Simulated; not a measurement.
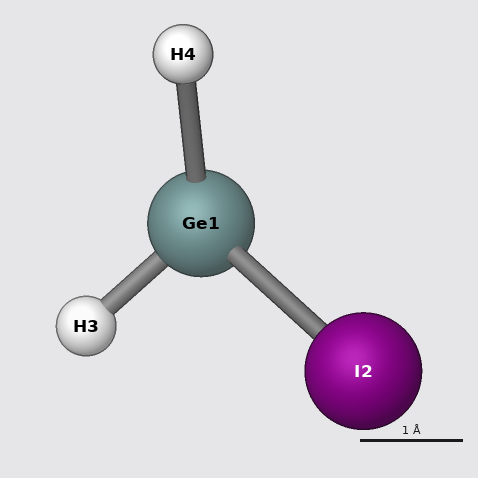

(Drawn from a calculation with the program.)

Atoms carry their numbers in the input. Charge 0, doublet. Geometry: moved along internal coordinates away from the minimum.

Estimate the angles I2–Ge1–H3, I2–Ge1–H4, H3–Ge1–H4.

| angle | degrees |
| --- | --- |
| I2–Ge1–H3 | 100.3 |
| I2–Ge1–H4 | 107.7 |
| H3–Ge1–H4 | 126.0 |

Timing: the PBE-D4/def2-TZVPP run behind this (4 atoms in its input) took 1.6 s (wall time) on 4 threads (processor not recorded). The program was a development build.
